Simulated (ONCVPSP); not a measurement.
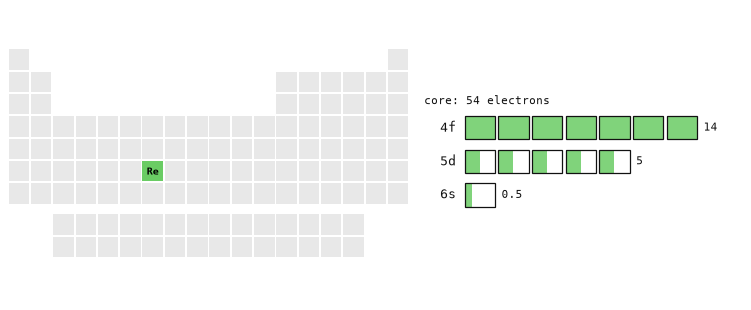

Fig. 1: Left, the place of rhenium in the periodic table; right, the valence shells of the reference configuration: a box for each of the 2l + 1 orbitals, shaded by the share of the shell that is filled, with the electron count at the right.

**Re: pseudopotential generation**

Rhenium (Re, Z = 75), core [Xe], reference valence 4f14 5d5 6s0.5 (an ion of charge +1.5), valence charge 21. Level asked for: ONCV potential, PBE, fully relativistic, made with ONCVPSP 4.0.1.

### Input
```
# ATOM AND REFERENCE CONFIGURATION
# atsym  z   nc   nv     iexc    psfile
  Re 75.00   11    3        4      upf
#
#   n    l    f
    1    0    2.00
    2    0    2.00
    2    1    6.00
    3    0    2.00
    3    1    6.00
    3    2   10.00
    4    0    2.00
    4    1    6.00
    4    2   10.00
    5    0    2.00
    5    1    6.00
    4    3   14.00
    5    2    5.00
    6    0    0.50
#
# PSEUDOPOTENTIAL AND OPTIMIZATION
# lmax
    3
#
#   l,   rc,      ep,       ncon, nbas, qcut
    0    1.85    0.00    4    8    3.70
    1    1.80    0.12    3    7    4.50
    2    1.65    0.00    5    8    5.40
    3    0.75    0.00    3    8   27.20
#
# LOCAL POTENTIAL
# lloc, lpopt,  rc(5),   dvloc0
    4    5    0.65    0.00
#
# VANDERBILT-KLEINMAN-BYLANDER PROJECTORs
# l, nproj, debl
    0    2    0.40
    1    2    2.40
    2    2    2.60
    3    2    3.20
#
# MODEL CORE CHARGE
# icmod, fcfact, rcfact
    4    0.35    0.00
#
# LOG DERIVATIVE ANALYSIS
# epsh1, epsh2, depsh
   -3.00    5.00    0.02
#
# OUTPUT GRID
# rlmax, drl
    6.00    0.01
#
# TEST CONFIGURATIONS
# ncnf
    4
# nvcnf
#   n    l    f
    3
    4    3   14.00
    5    2    5.00
    6    0    2.00
#
    3
    4    3   14.00
    5    2    5.00
    6    0    1.00
#
    3
    4    3   14.00
    5    2    5.00
    6    0    0.00
#
    3
    4    3   13.00
    5    2    6.00
    6    0    2.00
#
```

Command:
```bash
oncvpspr.x < Re.dat > Re.out
```

### The program's output (extracts)
```
ONCVPSP  (Optimized Norm-Conservinng Vanderbilt PSeudopotential)
relativistic version 4.0.1

#   n    l    f        energy (Ha)
    1    0    2.00    -2.6303470D+03
    2    0    2.00    -4.5608464D+02
    2    1    6.00    -3.8345367D+02    -4.3636775D+02
    3    0    2.00    -1.0592399D+02
    3    1    6.00    -8.5645128D+01    -9.7136425D+01
    3    2   10.00    -6.8419177D+01    -7.0913084D+01
    4    0    2.00    -2.2454971D+01
    4    1    6.00    -1.6109950D+01    -1.8790638D+01
    4    2   10.00    -9.6059280D+00    -1.0101156D+01
    5    0    2.00    -3.5688273D+00
    5    1    6.00    -2.0599959D+00    -2.4629756D+00
    4    3   14.00    -1.9524892D+00    -2.0447877D+00
    5    2    5.00    -6.1361914D-01    -6.4870918D-01
    6    0    0.50    -5.9906537D-01

Reference configufation results
  iterations    29
  all-electron total energy (Ha)   -1.67171715D+04

Begin loop to  construct optimized pseudo wave functions
and semi-local pseudopoentials for all angular momenta

WARNING wellstate: negative energy specified for n= 7 l=  0
WARNING scattering state with energy  0.25000000
WARNING will be used for the first projector

   Wellstate for l =  0  n =  7 kap= -1
     eigenvalue =   0.2500
     asymptotic potential =   0.7500
     half-point radius =  4.2838

Calculating optimized projector #   1

 for l=   0

    Fraction of norm inside rc  0.130898
    Optimizing pswf for qcut=   3.70 a_B^-1,  ecut=   6.83 Ha

optimize: ERROR ps0norm > uunorm, code will stop
```

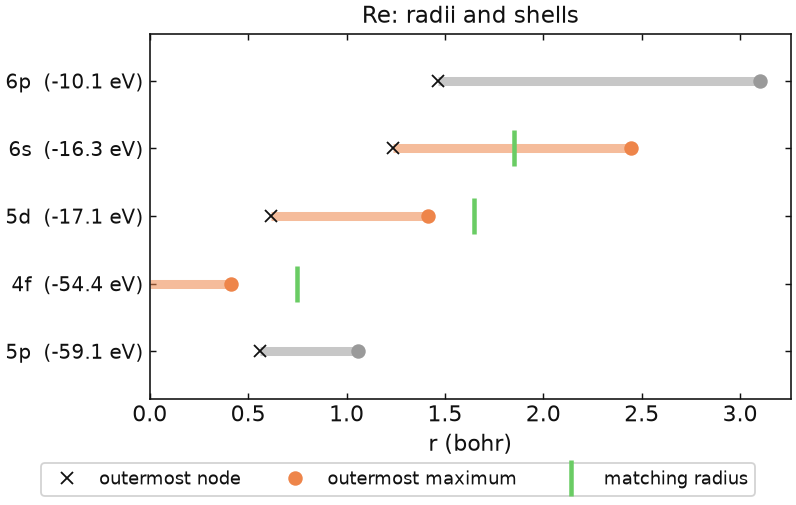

Fig. 2: Outer shells of the all-electron reference atom: each bar runs from the outermost node (or the nucleus) to the outermost maximum of u(r); the tick is the radius chosen for the pseudo-wave. Shells without a tick have no pseudo-wave of their own. Levels, nodes and maxima are from ld1.x, scalar-relativistic.

- Radii against the shells: 4f: 0.75 bohr, outside the maximum; 5d: 1.65 bohr, outside the maximum; 6s: 1.85 bohr, between node and maximum.

### What the run reported

- outcome: ended with an error
- hardware: 1 CPU thread, shared host

### What went wrong

The generator stopped with the message “optimize: ERROR ps0norm > uunorm, code will stop”. In words: the continuity conditions at rc already need more norm inside rc than the all-electron wave has, so norm conservation cannot be met. It was at work on the s channel when it stopped.

Timing: the ONCVPSP run behind this lasted 0.26 s of wall time on one thread (processor not recorded).
